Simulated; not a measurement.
**Single-point calculation, with input and output: WSe2 (part 1 of 2)**

WSe2 (slab, 6 atoms in the cell), computed with DFT, HSE06, plane waves, PAW, no spin polarisation (unnamed code).

The geometry comes from this level: r2scan-rvv10. Figures and captions count atoms from 1; the log counts them from 0 in places.

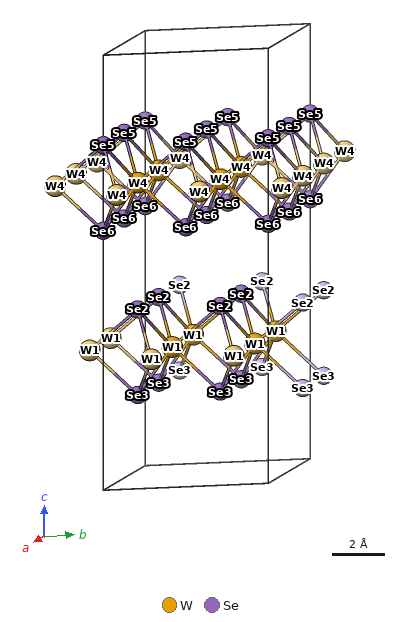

Fig. 1: The input geometry (ball-and-stick view of the 2 × 2 repeat of the cell, with the vacuum cut short, seen slightly off an axis; neighbours outside the cell are drawn fainter; atoms are numbered from 1 in the order of the input). Near neighbours in the crystal (not all of them lie inside the picture): W has 6 Se at 2.53 Å; Se has 3 W at 2.53 Å.

Input:
```yaml
crystal:
  lattice:
    - [3.3003401616, 0.0, 0.0]
    - [-1.6501700808, 2.8581784211, 0.0]
    - [0.0, 0.0, 44.8155508752]
  atoms:
    - { symbol: W, position: [0.3333333333, 0.6666666667, 0.2388126494] }
    - { symbol: Se, position: [0.6666666667, 0.3333333333, 0.2759532588] }
    - { symbol: Se, position: [0.6666666667, 0.3333333333, 0.2016737729] }
    - { symbol: W, position: [0.6666666667, 0.3333333333, 0.3859802806] }
    - { symbol: Se, position: [0.0, 0.0, 0.4231086185] }
    - { symbol: Se, position: [0.0, 0.0, 0.3488208] }
  periodic: [true, true, false]
kpoints:
  mp_grid: { grid: [6, 6, 1] }
  band_path:
    path:
      - [0.0, 0.0, 0.0]
      - [0.5, 0.0, 0.0]
      - [0.3333333333, 0.3333333333, 0.0]
      - [0.179687, 0.179688, 0.0]
    npoints: 1
hamiltonian:
  xc: hse06
scf:
  occupations: { method: fixed }
  n_extra_bands: 5
output:
  forces: true
  stress: true
  eigenvalues: true
```

The program's output:
```
Warning: output.stress: scf.convergence.dr2_threshold = 1e-7 eV (the SCF's general default) is looser than the 6e-10 eV advised for a printed stress (1e-10 eV for each atom of the cell: 6). What an SCF threshold leaves in a stress goes as its square root, and in the free energy as the threshold itself, and one threshold admits the most on a small cell: of the crystals measured, under no hybrid functional and no lock of the moments, on runs that ended without the residual-converged pass, on stresses that held no estimate of that error, the worst erred by over 100 MPa in a component at 1e-7 eV an atom and by under 5 at 1e-10. Set scf.convergence.dr2_threshold to 6e-10 eV or tighter. The threshold is an SCF's pass mark: one that does not reach it within its budget of iterations ends unconverged, or closes short of it on a stop that the run arms, and scf.convergence.dr2_threshold's page says what that costs each kind of run
Warning: output.stress: scf.exx.energy_threshold = 1e-6 eV is looser than the 6e-8 eV advised for a stress under a hybrid functional (1e-8 eV for each atom of the cell: 6). Every SCF of the exchange loop can meet its threshold on dr2 while the loop round them stops early: no threshold on dr2 bounds what that leaves in the stress. Set scf.exx.energy_threshold to 6e-8 eV or tighter. The threshold is the loop's pass mark: a loop that does not reach it within its budget of cycles ends unconverged, and scf.exx.energy_threshold's page has the law
scf.n_extra_bands = 5 over 46 filled bands (N_el = 92.0): the run solves 51 bands
Engine: dft, x86_64-unknown-linux-gnu
Pseudopotentials: kind: paw
Pseudopotential: W, paw, valence charge 14, recommended cutoff 420 eV (normal), W.paw
Pseudopotential: Se, paw, valence charge 16, recommended cutoff 420 eV (normal), Se.paw
Functional definition: HSE06
  parameter a = 0.25
  parameter omega = 0.11/bohr
  exchange = pbe_x - a*pbe_x_sr(omega) + a*exact_x_sr(omega)
  correlation = pbe_c
davidson cushion auto → on  (no smearing: the cushion is to keep the highest requested band from converging to the state above it; pin scf.eigensolver.cushion to override)
Crystal: 6 atoms, lattice volume = 422.743 Å³
Basis set: ecut = 420 eV, 8429 PW (Γ), exchange–correlation on 48×48×600 points (8 copies of the dense FFT grid, shifted against one another)
Bands: 51, of which v1, the nominal top of the filled ones, is band 46 counted from 1 (45 counted from 0)
Symmetry: 6 space group operations
Space group: P3m1 (ITA 156), of the structure as read, at distance tolerance 7.5e-5 Å
k-points: 7 of 36 (time reversal used)
Non-local potential: W, projectors of the file, l = 0: 3, l = 1: 2, l = 2: 2, l = 3: 1
Non-local potential: Se, projectors of the file, l = 0: 2, l = 1: 2, l = 2: 3, l = 3: 1
PAW form: soft (Blöchl's): semilocal exchange-correlation on the pseudo side does not see the compensation charge
PAW frozen core: W, regenerated for the run's functional, and the local potential with it (the file was generated under x = pbe(κ = 0.804, μ = 0.2195149727645171), c = pbe(β = 0.06672455060314922))
PAW frozen core: Se, regenerated for the run's functional, and the local potential with it (the file was generated under x = pbe(κ = 0.804, μ = 0.2195149727645171), c = pbe(β = 0.06672455060314922))
PAW one-centre angular grid: W, 590 points (default); XC on 64 Gauss nodes
PAW one-centre angular grid: Se, 590 points (default); XC on 64 Gauss nodes
Initial density: superposition of atomic densities (neutral atoms: chi_scale 0, normalization atom), corrected by the library's trained network
Initial wavefunctions: pseudopotential atomic-orbital guess
Functional: x = pbe(κ = 0.804, μ = 0.2195149727645171), c = pbe(β = 0.06672455060314922), warm-up for x = pbe(κ = 0.804, μ = 0.2195149727645171) + 0.25 (exact − pbe) at short range (hse, ω = 0.20786987370883472 Å⁻¹), c = pbe(β = 0.06672455060314922); HSE06 as pw.x's `hse` composes it (authors' and Libxc's form: `xc: wpbeh`)
SCF iter   1: F=—  HF=-42649.258040 eV  |F-HF|=—  |Δ(HF+E_count)|=         —  Δρ=3.36e-3  dr2=7.71e-2  ethr=1.77e-3  ⟨swp⟩=7.6  Hψ=1554  notcnv=0
preconditioner: auto → none  [insulator: Δε(μ)=1.420 eV  Ē_g=7.862 eV  n_scr=30 (ndim 8)  ℏωp=10.8 eV  f_vac=0.700]
SCF iter   2: F=—  HF=-42649.341408 eV  |F-HF|=—  |Δ(HF+E_count)|=   8.34e-2  Δρ=4.46e-3  dr2=8.48e-1  ethr=8.38e-5  ⟨swp⟩=5.9  Hψ=1057  notcnv=0  defer=1
SCF iter   3: F=—  HF=-42649.268217 eV  |F-HF|=—  |Δ(HF+E_count)|=   7.32e-2  Δρ=1.67e-3  dr2=8.95e-2  ethr=8.38e-5  ⟨swp⟩=4.1  Hψ=934  notcnv=0
SCF iter   4: F=—  HF=-42649.262519 eV  |F-HF|=—  |Δ(HF+E_count)|=   5.70e-3  Δρ=1.16e-3  dr2=1.06e-2  ethr=8.38e-5  ⟨swp⟩=3.0  Hψ=832  notcnv=0
iter 5 solved again at ethr=7.57e-7 eV; its pass at ethr=1.15e-5 eV (dr2=6.97e-4 eV) is discarded
SCF iter   5: F=—  HF=-42649.262739 eV  |F-HF|=—  |Δ(HF+E_count)|=   2.20e-4  Δρ=5.21e-4  dr2=6.34e-4  ethr=7.57e-7  ⟨swp⟩=3.9  Hψ=1682  notcnv=0
eigensolver tolerance schedule: the retry pair's looser diagonalisation over-reported the residual by 0.10 of it (diagonalisation noise at 0.11 of the residual, at the tolerance the schedule requests for it); recorded, not acted on — ethr = c·dr2/N_el stays at c = 1.0e-1
SCF iter   6: F=—  HF=-42649.263375 eV  |F-HF|=—  |Δ(HF+E_count)|=   6.37e-4  Δρ=1.23e-4  dr2=2.41e-4  ethr=6.90e-7  ⟨swp⟩=3.9  Hψ=934  notcnv=0
SCF iter   7: F=—  HF=-42649.263420 eV  |F-HF|=—  |Δ(HF+E_count)|=   4.42e-5  Δρ=8.51e-5  dr2=3.21e-4  ethr=2.62e-7  ⟨swp⟩=4.0  Hψ=871  notcnv=0
SCF iter   8: F=-42649.263355 eV  HF=-42649.263400 eV  |F-HF|=4.52e-5  |Δ(HF+E_count)|=   1.92e-5  Δρ=4.87e-5  dr2=4.96e-5  ethr=2.62e-7  ⟨swp⟩=2.1  Hψ=792  notcnv=0
SCF 1 stopped early in 8 iterations: F = -42649.263355 eV  dr2 = 4.96e-5
  greatest PAW one-centre occupation: 1.000 electrons in one spin orbital (limit 2), on the Se atom at site 5 (counted from 0), in its partial waves of l = 2
Initial density: handed on by an earlier stage of this run
Initial wavefunctions: those handed on with the density
Functional: x = pbe(κ = 0.804, μ = 0.2195149727645171) + 0.25 (exact − pbe) at short range (hse, ω = 0.20786987370883472 Å⁻¹), c = pbe(β = 0.06672455060314922); HSE06 as pw.x's `hse` composes it (authors' and Libxc's form: `xc: wpbeh`)
Exchange kernel: α = 0.2500, screened, ω = 0.2079 Å⁻¹, Wigner–Seitz truncation, v(0) = 1045.2446 eV·Å³, q-mesh 6×6×1, nearest image of the exchange supercell L = 19.80 Å, pair-density grid 18×18×200, without the augmentation charges, whose exchange is taken in its separable form by FFT convolution over the k-point mesh (sized by the pseudopotential files, 20×20×300 at the most), smooth part of the exact exchange by density-matrix convolution in up to 9.92 GiB of GPU memory as planned if the GPU has room (build and FFT work areas not counted)
Frozen-core exchange: fock
SCF iter   1: F=—  HF=-42657.235312 eV  |F-HF|=—  |Δ(HF+E_count)|=         —  Δρ=3.69e-3  dr2=1.19e-1  ethr=5.40e-7  ⟨swp⟩=8.3  Hψ=2009  notcnv=0
preconditioner: auto → none  [insulator: Δε(μ)=1.946 eV  Ē_g=9.130 eV  n_scr=30 (ndim 8)  ℏωp=10.8 eV  f_vac=0.701]
SCF iter   2: F=—  HF=-42657.247608 eV  |F-HF|=—  |Δ(HF+E_count)|=   1.23e-2  Δρ=3.77e-3  dr2=3.93e-1  ethr=5.40e-7  ⟨swp⟩=6.6  Hψ=1649  notcnv=0  defer=1  recentre
SCF iter   3: F=—  HF=-42657.203944 eV  |F-HF|=—  |Δ(HF+E_count)|=   4.37e-2  Δρ=2.02e-3  dr2=4.26e-2  ethr=5.40e-7  ⟨swp⟩=6.3  Hψ=1598  notcnv=0  defer=1
SCF iter   4: F=—  HF=-42657.193409 eV  |F-HF|=—  |Δ(HF+E_count)|=   1.05e-2  Δρ=5.01e-4  dr2=3.42e-3  ethr=5.40e-7  ⟨swp⟩=5.0  Hψ=1444  notcnv=0
SCF iter   5: F=—  HF=-42657.212753 eV  |F-HF|=—  |Δ(HF+E_count)|=   1.93e-2  Δρ=6.02e-4  dr2=3.44e-3  ethr=5.40e-7  ⟨swp⟩=4.4  Hψ=1432  notcnv=0
SCF iter   6: F=—  HF=-42657.212250 eV  |F-HF|=—  |Δ(HF+E_count)|=   5.03e-4  Δρ=1.67e-4  dr2=2.22e-4  ethr=5.40e-7  ⟨swp⟩=4.0  Hψ=1105  notcnv=0
SCF iter   7: F=—  HF=-42657.212234 eV  |F-HF|=—  |Δ(HF+E_count)|=   1.56e-5  Δρ=1.09e-4  dr2=1.72e-4  ethr=2.13e-7  ⟨swp⟩=3.0  Hψ=859  notcnv=0
SCF iter   8: F=—  HF=-42657.212220 eV  |F-HF|=—  |Δ(HF+E_count)|=   1.43e-5  Δρ=5.86e-5  dr2=1.30e-4  ethr=1.58e-7  ⟨swp⟩=2.4  Hψ=795  notcnv=0
SCF iter   9: F=—  HF=-42657.212891 eV  |F-HF|=—  |Δ(HF+E_count)|=   6.71e-4  Δρ=1.22e-4  dr2=1.85e-4  ethr=5.55e-8  ⟨swp⟩=4.1  Hψ=1044  notcnv=0
SCF iter  10: F=—  HF=-42657.212864 eV  |F-HF|=—  |Δ(HF+E_count)|=   2.72e-5  Δρ=4.53e-5  dr2=2.15e-5  ethr=5.55e-8  ⟨swp⟩=3.0  Hψ=872  notcnv=0
SCF iter  11: F=-42657.212861 eV  HF=-42657.212861 eV  |F-HF|=4.76e-8  |Δ(HF+E_count)|=   3.46e-6  Δρ=1.16e-5  dr2=3.06e-6  ethr=2.03e-8  ⟨swp⟩=3.0  Hψ=837  notcnv=0
SCF 2 stopped early in 11 iterations: F = -42657.212861 eV  dr2 = 3.06e-6
  Residual-converged pass: ⟨swp⟩=6.3  Hψ=1540  notcnv=0  max |occ|·‖R‖ = 5.9e-6 eV (tolerance 6.7e-6 eV)  dr2=3.02e-6  dr2_onsite=4.32e-8  max |Δocc| = 0.0e0
hybrid outer 1: dexx = +2.374e-2 eV, tail = 2.09e-4 eV
Exchange kernel: α = 0.2500, screened, ω = 0.2079 Å⁻¹, Wigner–Seitz truncation, v(0) = 1045.2446 eV·Å³, q-mesh 6×6×1, nearest image of the exchange supercell L = 19.80 Å, pair-density grid 18×18×200, without the augmentation charges, whose exchange is taken in its separable form by FFT convolution over the k-point mesh (sized by the pseudopotential files, 20×20×300 at the most), smooth part of the exact exchange by density-matrix convolution in up to 9.92 GiB of GPU memory as planned if the GPU has room (build and FFT work areas not counted)
Frozen-core exchange: fock
SCF iter   1: F=—  HF=-42657.213446 eV  |F-HF|=—  |Δ(HF+E_count)|=         —  Δρ=3.68e-5  dr2=7.11e-6  ethr=1.13e-6  ⟨swp⟩=2.3  Hψ=793  notcnv=0
preconditioner: auto → none  [insulator: Δε(μ)=1.928 eV  Ē_g=9.056 eV  n_scr=30 (ndim 8)  ℏωp=10.8 eV  f_vac=0.701]
SCF iter   2: F=—  HF=-42657.213454 eV  |F-HF|=—  |Δ(HF+E_count)|=   7.50e-6  Δρ=2.07e-5  dr2=3.29e-6  ethr=6.83e-9  ⟨swp⟩=4.3  Hψ=1308  notcnv=0
SCF iter   3: F=—  HF=-42657.213453 eV  |F-HF|=—  |Δ(HF+E_count)|=   5.92e-7  Δρ=7.68e-6  dr2=2.43e-7  ethr=3.14e-9  ⟨swp⟩=3.0  Hψ=848  notcnv=0
SCF iter   4: F=—  HF=-42657.213454 eV  |F-HF|=—  |Δ(HF+E_count)|=   9.11e-7  Δρ=4.11e-6  dr2=2.20e-7  ethr=1.52e-10  ⟨swp⟩=5.3  Hψ=1150  notcnv=0
SCF iter   5: F=—  HF=-42657.213454 eV  |F-HF|=—  |Δ(HF+E_count)|=   2.77e-8  Δρ=1.47e-6  dr2=1.10e-7  ethr=1.52e-10  ⟨swp⟩=3.0  Hψ=908  notcnv=0
SCF iter   6: F=—  HF=-42657.213454 eV  |F-HF|=—  |Δ(HF+E_count)|=   9.11e-9  Δρ=8.75e-7  dr2=2.31e-8  ethr=1.14e-10  ⟨swp⟩=3.9  Hψ=869  notcnv=0
SCF iter   7: F=—  HF=-42657.213454 eV  |F-HF|=—  |Δ(HF+E_count)|=  8.08e-10  Δρ=4.32e-7  dr2=9.95e-9  ethr=1.88e-11  ⟨swp⟩=3.0  Hψ=815  notcnv=0
SCF iter   8: F=—  HF=-42657.213454 eV  |F-HF|=—  |Δ(HF+E_count)|=   7.43e-8  Δρ=7.06e-7  dr2=6.94e-9  ethr=3.15e-12 (applied; sched 2.24e-12)  ⟨swp⟩=6.6  Hψ=1159  notcnv=0  defer=6
SCF iter   9: F=-42657.213454 eV  HF=-42657.213454 eV  |F-HF|=3.93e-10  |Δ(HF+E_count)|=   9.94e-9  Δρ=3.92e-7  dr2=7.42e-10  ethr=2.67e-12 (applied; sched 2.24e-12)  ⟨swp⟩=6.0  Hψ=955  notcnv=0  defer=14
SCF 3 converged in 9 iterations: F = -42657.213454 eV  dr2 = 7.42e-10
  Residual-converged pass: ⟨swp⟩=3.9  Hψ=970  notcnv=0  max |occ|·‖R‖ = 7.6e-7 eV (tolerance 7.7e-7 eV)  dr2=7.41e-10  dr2_onsite=6.85e-11  max |Δocc| = 0.0e0
hybrid outer 2: dexx = +8.806e-6 eV, tail = 9.37e-8 eV, Δε = 4.56e-3 eV (about 1.74e-4 eV left of the loop's levels), ΔF = 1.09e-2 eV/Å (tail 1.69e-3)
Exchange kernel: α = 0.2500, screened, ω = 0.2079 Å⁻¹, Wigner–Seitz truncation, v(0) = 1045.2446 eV·Å³, q-mesh 6×6×1, nearest image of the exchange supercell L = 19.80 Å, pair-density grid 18×18×200, without the augmentation charges, whose exchange is taken in its separable form by FFT convolution over the k-point mesh (sized by the pseudopotential files, 20×20×300 at the most), smooth part of the exact exchange by density-matrix convolution in up to 9.92 GiB of GPU memory as planned if the GPU has room (build and FFT work areas not counted)
Frozen-core exchange: fock
SCF iter   1: F=—  HF=-42657.213454 eV  |F-HF|=—  |Δ(HF+E_count)|=         —  Δρ=7.92e-7  dr2=1.45e-9  ethr=5.09e-10  ⟨swp⟩=4.7  Hψ=844  notcnv=0
SCF iter   2: F=-42657.213454 eV  HF=-42657.213454 eV  |F-HF|=1.32e-9  |Δ(HF+E_count)|=   1.72e-9  Δρ=4.83e-7  dr2=1.27e-9  ethr=3.76e-12 (applied; sched 1.52e-12)  ⟨swp⟩=6.0  Hψ=1398  notcnv=0  defer=1
SCF 4 converged in 2 iterations: F = -42657.213454 eV  dr2 = 1.27e-9
  Residual-converged pass: ⟨swp⟩=3.0  Hψ=788  notcnv=0  max |occ|·‖R‖ = 7.6e-7 eV (tolerance 8.0e-7 eV)  dr2=1.27e-9  dr2_onsite=8.17e-11  max |Δocc| = 0.0e0
```

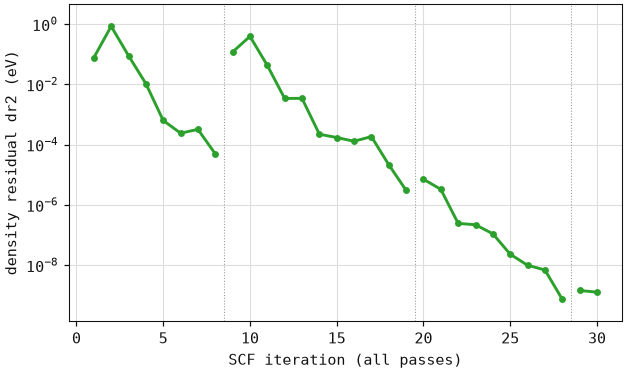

Fig. 2: Convergence of the self-consistent field: density residual dr2 against the SCF iteration. The run starts with a semilocal functional; after that each stretch between dotted lines is one SCF of the hybrid functional between two exact rebuilds of the exchange operator by the outer loop. Early passes are stopped at a loose threshold. The passes take 8, 11, 9 and 2 iterations.

Timing: the HSE06 single point behind this (6 atoms in its input) needed 1.7 min on one NVIDIA H100 GPU, with 2 threads of AMD EPYC 7R13 (Zen 3). The host was shared with other jobs. The unnamed code was a development build.
